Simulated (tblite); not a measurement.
## C$_{3}$H$_{10}$F$_{2}$OSi$_{3}$: geometry relaxation (part 1 of 4)

System: C$_{3}$H$_{10}$F$_{2}$OSi$_{3}$, SMILES F[C@@H]1C[SiH2][Si@@](F)(O[SiH3])C1.
Method: GFN2-xTB geometry optimisation, gas phase (tblite 0.8.0).

It belongs to a series of runs on one base structure; here: H on Si replaced by OSiH3.

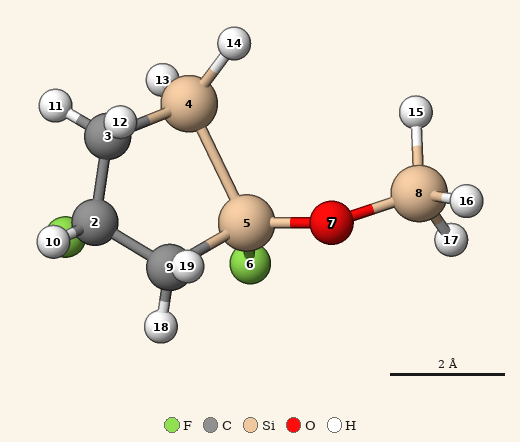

The structure as given in the input (ball-and-stick view, seen at a tilt; atoms are numbered from 1 in the order of the input).

## Input file
```
{"job": {"kind": "relax", "xc": "GFN2-xTB", "basis": "xTB"}, "charge": 0, "multiplicity": 1}
F     -2.559900    -0.279800    -1.377100
C     -2.191300    -0.691300    -0.148200
C     -2.085000     0.521800     0.791800
Si    -0.581000     1.594400     0.324300
Si     0.554100    -0.236400    -0.569800
F      0.817500    -0.098800    -2.149000
O      1.963800    -0.591000     0.204000
Si     3.495800     0.029100     0.372900
C     -0.849400    -1.452100    -0.255600
H     -2.973200    -1.376400     0.220300
H     -3.001100     1.135700     0.706200
H     -1.992200     0.192600     1.829800
H     -0.930000     2.644600    -0.647200
H      0.061100     2.140000     1.557600
H      3.386900     1.460100     0.761000
H      4.202100    -0.720100     1.443900
H      4.227500    -0.094900    -0.907300
H     -0.902600    -2.184700    -1.070900
H     -0.652900    -1.983600     0.682300
```

The first line tells a small driver script what to run in tblite; the rest is the geometry in Å.

Hardware: 1 CPU thread, shared host.

Launch command:
```bash
OMP_NUM_THREADS=1 python <driver script> task.json out
```

## What the program printed
```
step      E/eV     max force
  0    -827.17513    1.676
  1    -827.26842    0.759
  2    -827.31377    0.368
  3    -827.33786    0.365
  4    -827.35359    0.304
  5    -827.36502    0.268
  6    -827.37684    0.295
  7    -827.39062    0.347
  8    -827.40033    0.222
  9    -827.40598    0.154
 10    -827.41003    0.164
 11    -827.41333    0.184
 12    -827.41635    0.131
 13    -827.41918    0.123
 14    -827.42168    0.115
 15    -827.42368    0.144
 16    -827.42510    0.116
 17    -827.42615    0.079
 18    -827.42707    0.076
 19    -827.42788    0.071
 20    -827.42864    0.084
 21    -827.42952    0.096
 22    -827.43072    0.117
 23    -827.43219    0.124
 24    -827.43354    0.073
 25    -827.43453    0.079
 26    -827.43546    0.095
 27    -827.43680    0.152
 28    -827.43858    0.160
 29    -827.44027    0.090
 30    -827.44144    0.080
 31    -827.44232    0.082
 32    -827.44323    0.116
 33    -827.44411    0.097
 34    -827.44480    0.058
 35    -827.44532    0.057
 36    -827.44583    0.074
 37    -827.44641    0.083
 38    -827.44699    0.056
 39    -827.44750    0.052
 40    -827.44801    0.066
 41    -827.44863    0.094
 42    -827.44931    0.092
 43    -827.44991    0.053
 44    -827.45041    0.048
 45    -827.45093    0.061
 46    -827.45155    0.073
 47    -827.45219    0.065
 48    -827.45274    0.043
 49    -827.45322    0.045
 50    -827.45376    0.061
 51    -827.45443    0.078
 52    -827.45516    0.065
 53    -827.45587    0.068
 54    -827.45649    0.065
 55    -827.45695    0.049
 56    -827.45727    0.034
 57    -827.45751    0.033
 58    -827.45776    0.036
 59    -827.45806    0.040
 60    -827.45839    0.038
 61    -827.45868    0.034
 62    -827.45890    0.030
 63    -827.45911    0.032
 64    -827.45931    0.045
 65    -827.45949    0.031
 66    -827.45971    0.035
 67    -827.46004    0.048
 68    -827.46036    0.040
 69    -827.46065    0.035
 70    -827.46083    0.027
 71    -827.46097    0.030
 72    -827.46113    0.035
 73    -827.46135    0.039
 74    -827.46155    0.031
 75    -827.46168    0.019
 76    -827.46175    0.019
 77    -827.46182    0.021
 78    -827.46191    0.023
 79    -827.46199    0.016
 80    -827.46202    0.009
```

## Trajectory as extended XYZ (Å, eV, eV/Å), 42 of the 81 frames kept, from step=0 to step=80
```
19
Properties=species:S:1:pos:R:3:forces:R:3 step=0 energy=-827.17513
F    -2.5599   -0.2798   -1.3771   -0.3250   0.3330  -0.8930
C    -2.1913   -0.6913   -0.1482    0.8630  -0.4480   1.3650
C    -2.0850    0.5218    0.7918   -0.4200   0.4540  -0.0740
Si   -0.5810    1.5944    0.3243    0.9390  -0.2100  -0.2010
Si    0.5541   -0.2364   -0.5698    0.2240   1.1470   0.8450
F     0.8175   -0.0988   -2.1490    0.2670  -0.1960  -0.2110
O     1.9638   -0.5910    0.2040    0.2380   0.3050  -0.4330
Si    3.4958    0.0291    0.3729   -0.0720   0.0150   0.0110
C    -0.8494   -1.4521   -0.2556   -0.0340  -0.4860   0.0350
H    -2.9732   -1.3764    0.2203   -0.0300   0.0350  -0.1800
H    -3.0011    1.1357    0.7062    0.2040  -0.5040   0.1320
H    -1.9922    0.1926    1.8298   -0.1660  -0.1030  -0.1940
H    -0.9300    2.6446   -0.6472   -0.0360  -0.0110   0.2380
H     0.0611    2.1400    1.5576   -0.3360   0.0160  -0.3240
H     3.3869    1.4601    0.7610   -0.0890  -0.3980  -0.1330
H     4.2021   -0.7201    1.4439   -0.4620   0.0570  -0.3170
H     4.2275   -0.0949   -0.9073   -0.2880  -0.0220   0.2650
H    -0.9026   -2.1847   -1.0709   -0.2130   0.0440   0.2870
H    -0.6529   -1.9836    0.6823   -0.2640  -0.0270  -0.2200
19
Properties=species:S:1:pos:R:3:forces:R:3 step=2 energy=-827.31377
F    -2.5658   -0.2736   -1.3927    0.1410  -0.0890   0.3140
C    -2.1692   -0.7000   -0.1188   -0.0220   0.1120  -0.1980
C    -2.0889    0.5330    0.7909    0.3300  -0.0070  -0.0500
Si   -0.5521    1.5890    0.3173    0.0950   0.1120  -0.0480
Si    0.5611   -0.2001   -0.5478    0.1210   0.1400  -0.0750
F     0.8269   -0.1066   -2.1494    0.1590  -0.1500   0.2950
O     1.9726   -0.5796    0.1882    0.1030   0.1970  -0.2690
Si    3.4941    0.0297    0.3725    0.0090   0.0170  -0.0580
C    -0.8458   -1.4612   -0.2528    0.2430   0.2170   0.0480
H    -2.9740   -1.3754    0.2144    0.0590   0.0450  -0.0760
H    -2.9998    1.1203    0.7099   -0.1570  -0.1670   0.0080
H    -1.9987    0.1900    1.8226   -0.0970  -0.0170  -0.0390
H    -0.9308    2.6436   -0.6375    0.0150  -0.0180   0.1960
H     0.0491    2.1415    1.5466   -0.1650   0.1040  -0.0950
H     3.3832    1.4462    0.7563   -0.0930  -0.1450  -0.0570
H     4.1843   -0.7188    1.4327   -0.3400  -0.0650  -0.1250
H     4.2168   -0.0958   -0.8980   -0.1610  -0.0280   0.0810
H    -0.9111   -2.1852   -1.0628   -0.1440  -0.0430   0.0730
H    -0.6617   -1.9877    0.6773   -0.0940  -0.2150   0.0750
19
Properties=species:S:1:pos:R:3:forces:R:3 step=4 energy=-827.35359
F    -2.5606   -0.2750   -1.3842    0.1470  -0.0280   0.1310
C    -2.1592   -0.6979   -0.1155   -0.0010   0.0980  -0.1760
C    -2.0756    0.5379    0.7879    0.0440  -0.0580  -0.0010
Si   -0.5366    1.5936    0.3125   -0.2280   0.1020   0.0660
Si    0.5703   -0.1798   -0.5424   -0.0470  -0.2730  -0.1240
F     0.8407   -0.1183   -2.1351    0.1600  -0.0830   0.0390
O     1.9819   -0.5643    0.1667    0.0230   0.0290  -0.1010
Si    3.4937    0.0311    0.3689    0.0170   0.0300  -0.0580
C    -0.8320   -1.4552   -0.2484    0.0530   0.0540   0.0660
H    -2.9703   -1.3723    0.2080    0.1290   0.0470   0.0090
H    -3.0057    1.1034    0.7117    0.0120  -0.1010  -0.0410
H    -2.0062    0.1880    1.8177    0.0250   0.0040   0.0250
H    -0.9306    2.6435   -0.6231   -0.0210   0.1250   0.0320
H     0.0352    2.1492    1.5381   -0.0350   0.1850   0.1050
H     3.3761    1.4337    0.7515   -0.0800   0.0990   0.0140
H     4.1575   -0.7233    1.4222   -0.2000  -0.1820   0.0630
H     4.2041   -0.0980   -0.8913    0.0100  -0.0350  -0.1500
H    -0.9220   -2.1864   -1.0544   -0.0030   0.0770   0.0710
H    -0.6706   -2.0007    0.6784   -0.0060  -0.0900   0.0300
19
Properties=species:S:1:pos:R:3:forces:R:3 step=6 energy=-827.37684
F    -2.5481   -0.2760   -1.3750    0.0630   0.1070  -0.2680
C    -2.1503   -0.6920   -0.1202    0.1280  -0.0770   0.2050
C    -2.0668    0.5376    0.7865   -0.1710  -0.0250   0.0680
Si   -0.5402    1.6015    0.3140   -0.0510  -0.0510   0.0640
Si    0.5720   -0.1825   -0.5444   -0.1180  -0.0270   0.0670
F     0.8610   -0.1316   -2.1264    0.1320  -0.0620  -0.1980
O     1.9892   -0.5535    0.1465   -0.0290  -0.0860   0.0130
Si    3.4950    0.0343    0.3628    0.0480   0.0360  -0.0310
C    -0.8217   -1.4505   -0.2408   -0.1380  -0.1700   0.0610
H    -2.9589   -1.3672    0.2048    0.0960   0.0060   0.0490
H    -3.0080    1.0857    0.7099    0.0400  -0.0170  -0.0480
H    -2.0086    0.1867    1.8162    0.0870  -0.0100   0.0420
H    -0.9324    2.6533   -0.6125   -0.0550   0.1830  -0.0450
H     0.0236    2.1670    1.5398   -0.0290   0.1590   0.0950
H     3.3661    1.4329    0.7495   -0.0430   0.1340   0.0240
H     4.1263   -0.7390    1.4199   -0.1420  -0.1690   0.0780
H     4.1972   -0.1018   -0.8980    0.0780  -0.0200  -0.1780
H    -0.9286   -2.1817   -1.0443    0.0730   0.0620  -0.0010
H    -0.6765   -2.0141    0.6807    0.0320   0.0280   0.0050
19
Properties=species:S:1:pos:R:3:forces:R:3 step=8 energy=-827.40033
F    -2.5266   -0.2713   -1.3777    0.0960   0.0780  -0.1840
C    -2.1351   -0.6885   -0.1175    0.0110  -0.0980   0.1560
C    -2.0648    0.5346    0.7899   -0.1080   0.0310   0.0710
Si   -0.5488    1.6095    0.3200    0.1100  -0.0020  -0.0080
Si    0.5673   -0.1883   -0.5463    0.0210   0.1980   0.0210
F     0.8931   -0.1518   -2.1266    0.0050  -0.0480  -0.1080
O     1.9952   -0.5469    0.1245   -0.0470  -0.0870   0.0990
Si    3.4998    0.0402    0.3532   -0.0030  -0.0200  -0.0180
C    -0.8175   -1.4539   -0.2279   -0.0690  -0.1310  -0.0100
H    -2.9399   -1.3617    0.2049   -0.0630  -0.0760   0.0490
H    -3.0106    1.0656    0.7043   -0.0510   0.0840  -0.0150
H    -2.0053    0.1846    1.8185    0.0770  -0.0210   0.0760
H    -0.9380    2.6764   -0.6020   -0.0350   0.0620   0.0190
H     0.0076    2.1989    1.5479   -0.0680   0.0590  -0.0190
H     3.3517    1.4408    0.7485    0.0210   0.0140  -0.0110
H     4.0792   -0.7690    1.4219   -0.1110  -0.0470  -0.0280
H     4.1946   -0.1074   -0.9175    0.0660   0.0200  -0.0310
H    -0.9312   -2.1736   -1.0345    0.0840  -0.0680  -0.1200
H    -0.6805   -2.0289    0.6856    0.0630   0.0510   0.0630
19
Properties=species:S:1:pos:R:3:forces:R:3 step=10 energy=-827.41003
F    -2.5114   -0.2665   -1.3852    0.1200  -0.0270   0.1090
C    -2.1311   -0.6913   -0.1120   -0.0670  -0.0040  -0.0670
C    -2.0686    0.5343    0.7949    0.0430   0.0090   0.0050
Si   -0.5489    1.6135    0.3221    0.0030   0.0440  -0.0280
Si    0.5665   -0.1829   -0.5482    0.0450   0.0440  -0.0570
F     0.9047   -0.1620   -2.1317   -0.0480  -0.0310   0.0300
O     1.9942   -0.5496    0.1228   -0.0450  -0.0130   0.0770
Si    3.5008    0.0409    0.3482   -0.0590  -0.0400  -0.0300
C    -0.8183   -1.4606   -0.2241    0.0850   0.0420  -0.0450
H    -2.9367   -1.3640    0.2078   -0.0960  -0.0490  -0.0130
H    -3.0146    1.0636    0.7014   -0.0350   0.0590   0.0330
H    -1.9995    0.1830    1.8240    0.0190   0.0150   0.0280
H    -0.9420    2.6885   -0.5970   -0.0110  -0.0130   0.0620
H    -0.0019    2.2146    1.5505   -0.0610   0.0260  -0.0400
H     3.3478    1.4449    0.7475    0.0440  -0.0700  -0.0390
H     4.0555   -0.7831    1.4214   -0.0840   0.0010  -0.0640
H     4.1979   -0.1081   -0.9267    0.0240   0.0360   0.0630
H    -0.9267   -2.1744   -1.0379    0.0630  -0.0600  -0.0510
H    -0.6777   -2.0316    0.6914    0.0630   0.0310   0.0260
19
Properties=species:S:1:pos:R:3:forces:R:3 step=12 energy=-827.41635
F    -2.4944   -0.2643   -1.3854    0.0400  -0.0390   0.1180
C    -2.1314   -0.6949   -0.1096    0.0120   0.0120  -0.0520
C    -2.0700    0.5350    0.7986    0.0530  -0.0340  -0.0350
Si   -0.5480    1.6178    0.3215   -0.0900  -0.0030  -0.0070
Si    0.5684   -0.1753   -0.5517   -0.0300  -0.0910  -0.0300
F     0.9083   -0.1704   -2.1348   -0.0400  -0.0100   0.0340
O     1.9899   -0.5527    0.1279   -0.0560   0.0250   0.0300
Si    3.4971    0.0384    0.3431   -0.0600  -0.0340  -0.0140
C    -0.8144   -1.4636   -0.2249    0.0600   0.0770  -0.0070
H    -2.9415   -1.3688    0.2084   -0.0120   0.0290  -0.0740
H    -3.0184    1.0666    0.7024    0.0610  -0.0130   0.0630
H    -1.9943    0.1833    1.8291   -0.0180   0.0480  -0.0360
H    -0.9457    2.6956   -0.5899   -0.0170  -0.0020   0.0280
H    -0.0122    2.2262    1.5493   -0.0320   0.0220  -0.0140
H     3.3490    1.4425    0.7440    0.0410  -0.0650  -0.0420
H     4.0351   -0.7920    1.4166   -0.0380  -0.0140  -0.0340
H     4.2022   -0.1057   -0.9280    0.0060   0.0290   0.0590
H    -0.9186   -2.1788   -1.0432    0.0560   0.0220   0.0720
H    -0.6709   -2.0298    0.6958    0.0640   0.0410  -0.0600
19
Properties=species:S:1:pos:R:3:forces:R:3 step=14 energy=-827.42168
F    -2.4760   -0.2639   -1.3801   -0.0630   0.0210  -0.0710
C    -2.1286   -0.6979   -0.1084    0.0770  -0.0070   0.0550
C    -2.0681    0.5335    0.7999    0.0010  -0.0360  -0.0120
Si   -0.5521    1.6213    0.3204   -0.0420  -0.0440   0.0050
Si    0.5677   -0.1726   -0.5557   -0.0760  -0.0250   0.0280
F     0.9106   -0.1800   -2.1358   -0.0230   0.0040  -0.0280
O     1.9822   -0.5533    0.1331   -0.0570   0.0160   0.0010
Si    3.4899    0.0339    0.3374   -0.0250  -0.0290   0.0200
C    -0.8071   -1.4620   -0.2250   -0.0330   0.0060   0.0390
H    -2.9453   -1.3707    0.2033    0.0650   0.0530  -0.0780
H    -3.0174    1.0668    0.7076    0.0840  -0.0480   0.0440
H    -1.9907    0.1865    1.8314   -0.0110   0.0270  -0.0250
H    -0.9508    2.7033   -0.5810   -0.0360   0.0230  -0.0240
H    -0.0253    2.2399    1.5469   -0.0150   0.0030  -0.0050
H     3.3521    1.4358    0.7376    0.0260  -0.0070  -0.0240
H     4.0109   -0.8027    1.4096    0.0120  -0.0440   0.0120
H     4.2061   -0.1019   -0.9258    0.0040   0.0070   0.0110
H    -0.9075   -2.1808   -1.0422    0.0390   0.0500   0.0940
H    -0.6603   -2.0261    0.6959    0.0730   0.0280  -0.0430
19
Properties=species:S:1:pos:R:3:forces:R:3 step=16 energy=-827.42510
F    -2.4674   -0.2629   -1.3794   -0.0560   0.0360  -0.0950
C    -2.1237   -0.6993   -0.1069    0.0150   0.0150   0.0000
C    -2.0656    0.5302    0.8001    0.0000   0.0000   0.0240
Si   -0.5577    1.6219    0.3198    0.0300   0.0140  -0.0150
Si    0.5629   -0.1725   -0.5579   -0.0200   0.0790   0.0060
F     0.9100   -0.1859   -2.1372   -0.0240   0.0090  -0.0260
O     1.9736   -0.5526    0.1368   -0.0240   0.0080  -0.0070
Si    3.4834    0.0289    0.3349    0.0000  -0.0240   0.0290
C    -0.8035   -1.4597   -0.2228   -0.0210  -0.0190   0.0350
H    -2.9441   -1.3689    0.1952    0.0440   0.0040  -0.0290
H    -3.0122    1.0643    0.7136    0.0040  -0.0260   0.0030
H    -1.9889    0.1901    1.8319    0.0150  -0.0260   0.0310
H    -0.9565    2.7093   -0.5765   -0.0390   0.0030  -0.0280
H    -0.0348    2.2487    1.5450   -0.0120  -0.0180  -0.0120
H     3.3559    1.4310    0.7319    0.0110   0.0200  -0.0070
H     3.9962   -0.8125    1.4058    0.0270  -0.0530   0.0260
H     4.2088   -0.0990   -0.9234   -0.0110  -0.0140  -0.0060
H    -0.8979   -2.1795   -1.0362    0.0040  -0.0020   0.0210
H    -0.6484   -2.0223    0.6944    0.0590  -0.0060   0.0490
19
Properties=species:S:1:pos:R:3:forces:R:3 step=18 energy=-827.42707
F    -2.4672   -0.2605   -1.3838    0.0110   0.0080   0.0220
C    -2.1210   -0.6986   -0.1075   -0.0330   0.0260  -0.0630
C    -2.0638    0.5282    0.8016    0.0160   0.0160   0.0160
Si   -0.5597    1.6232    0.3183    0.0060   0.0580  -0.0200
Si    0.5590   -0.1684   -0.5593    0.0290   0.0450  -0.0340
F     0.9067   -0.1875   -2.1394   -0.0260   0.0140   0.0000
O     1.9670   -0.5516    0.1391    0.0130   0.0210  -0.0100
Si    3.4797    0.0243    0.3360    0.0120  -0.0110   0.0230
C    -0.8026   -1.4588   -0.2197    0.0430   0.0150   0.0000
H    -2.9410   -1.3677    0.1886   -0.0060  -0.0280   0.0030
H    -3.0091    1.0619    0.7173   -0.0470  -0.0020  -0.0090
H    -1.9870    0.1903    1.8340    0.0250  -0.0470   0.0230
H    -0.9621    2.7117   -0.5767   -0.0350  -0.0130  -0.0200
H    -0.0397    2.2510    1.5432    0.0000  -0.0120   0.0000
H     3.3593    1.4295    0.7284    0.0050  -0.0010   0.0010
H     3.9923   -0.8206    1.4058    0.0130  -0.0380   0.0100
H     4.2094   -0.0983   -0.9217   -0.0300  -0.0270   0.0080
H    -0.8923   -2.1791   -1.0315   -0.0120  -0.0320  -0.0110
H    -0.6378   -2.0200    0.6965    0.0140   0.0080   0.0580
19
Properties=species:S:1:pos:R:3:forces:R:3 step=20 energy=-827.42864
F    -2.4660   -0.2574   -1.3871    0.0490  -0.0030   0.0680
C    -2.1196   -0.6969   -0.1104    0.0010  -0.0070  -0.0030
C    -2.0619    0.5278    0.8038   -0.0080   0.0020  -0.0110
Si   -0.5608    1.6280    0.3158   -0.0420   0.0240  -0.0030
Si    0.5576   -0.1614   -0.5621    0.0250  -0.0200  -0.0220
F     0.9027   -0.1881   -2.1420   -0.0150   0.0220  -0.0120
O     1.9626   -0.5491    0.1398    0.0290   0.0290  -0.0110
Si    3.4776    0.0198    0.3386    0.0230   0.0000   0.0180
C    -0.7991   -1.4575   -0.2171    0.0350   0.0270  -0.0230
H    -2.9385   -1.3685    0.1832   -0.0150  -0.0170   0.0080
H    -3.0093    1.0591    0.7201   -0.0280  -0.0020   0.0070
H    -1.9836    0.1871    1.8368    0.0240  -0.0320  -0.0340
H    -0.9697    2.7136   -0.5782   -0.0360   0.0010  -0.0280
H    -0.0443    2.2528    1.5418    0.0160   0.0050   0.0170
H     3.3624    1.4280    0.7256    0.0060  -0.0210   0.0120
H     3.9888   -0.8305    1.4062   -0.0010  -0.0170  -0.0060
H     4.2077   -0.0999   -0.9199   -0.0330  -0.0350   0.0140
H    -0.8884   -2.1806   -1.0276   -0.0010  -0.0150   0.0130
H    -0.6281   -2.0169    0.7018   -0.0290   0.0580  -0.0040
19
Properties=species:S:1:pos:R:3:forces:R:3 step=21 energy=-827.42952
F    -2.4636   -0.2555   -1.3872    0.0490   0.0010   0.0470
C    -2.1186   -0.6961   -0.1119    0.0280  -0.0280   0.0500
C    -2.0611    0.5277    0.8049   -0.0270  -0.0110  -0.0220
Si   -0.5624    1.6315    0.3142   -0.0500  -0.0110   0.0070
Si    0.5576   -0.1575   -0.5642    0.0070  -0.0310  -0.0010
F     0.9004   -0.1882   -2.1438   -0.0060   0.0260  -0.0270
O     1.9611   -0.5467    0.1396    0.0260   0.0270  -0.0120
Si    3.4771    0.0173    0.3404    0.0270   0.0040   0.0140
C    -0.7961   -1.4562   -0.2160    0.0030   0.0200  -0.0230
H    -2.9373   -1.3695    0.1804   -0.0030  -0.0020   0.0070
H    -3.0104    1.0572    0.7217   -0.0070  -0.0090   0.0180
H    -1.9808    0.1842    1.8376    0.0200  -0.0170  -0.0580
H    -0.9751    2.7149   -0.5797   -0.0360   0.0100  -0.0320
H    -0.0467    2.2543    1.5415    0.0190   0.0120   0.0150
H     3.3641    1.4265    0.7242    0.0090  -0.0230   0.0210
H     3.9861   -0.8371    1.4063   -0.0030  -0.0090  -0.0080
H     4.2057   -0.1019   -0.9186   -0.0240  -0.0390   0.0080
H    -0.8862   -2.1819   -1.0250    0.0100   0.0000   0.0280
H    -0.6235   -2.0138    0.7050   -0.0410   0.0800  -0.0350
19
Properties=species:S:1:pos:R:3:forces:R:3 step=23 energy=-827.43219
F    -2.4530   -0.2495   -1.3853    0.0250   0.0130  -0.0440
C    -2.1138   -0.6954   -0.1136    0.0510  -0.0430   0.1050
C    -2.0602    0.5264    0.8068   -0.0450  -0.0310  -0.0240
Si   -0.5705    1.6417    0.3099   -0.0270  -0.0730   0.0140
Si    0.5578   -0.1469   -0.5709   -0.0320  -0.0030   0.0340
F     0.8930   -0.1865   -2.1513    0.0150   0.0330  -0.0350
O     1.9578   -0.5375    0.1379    0.0000   0.0120  -0.0130
Si    3.4775    0.0097    0.3470    0.0160   0.0070  -0.0080
C    -0.7870   -1.4507   -0.2141   -0.0680  -0.0060  -0.0060
H    -2.9333   -1.3725    0.1721    0.0280   0.0200   0.0120
H    -3.0143    1.0503    0.7282    0.0280  -0.0300   0.0410
H    -1.9709    0.1742    1.8363    0.0080   0.0230  -0.0590
H    -0.9947    2.7195   -0.5864   -0.0280   0.0040  -0.0120
H    -0.0533    2.2599    1.5411    0.0070   0.0130  -0.0210
H     3.3702    1.4207    0.7220    0.0220  -0.0100   0.0530
H     3.9775   -0.8583    1.4061   -0.0040   0.0100  -0.0040
H     4.1979   -0.1111   -0.9145    0.0140  -0.0460  -0.0180
H    -0.8788   -2.1861   -1.0150    0.0300   0.0220   0.0360
H    -0.6117   -1.9987    0.7129   -0.0400   0.0850  -0.0510
```

The GFN2-xTB geometry optimisation behind this (19 atoms in its input) took 0.84 s of wall time on one thread of Arm Neoverse V1, with a peak memory of 0.18 GiB. The machine was shared with other jobs, which can slow a run.
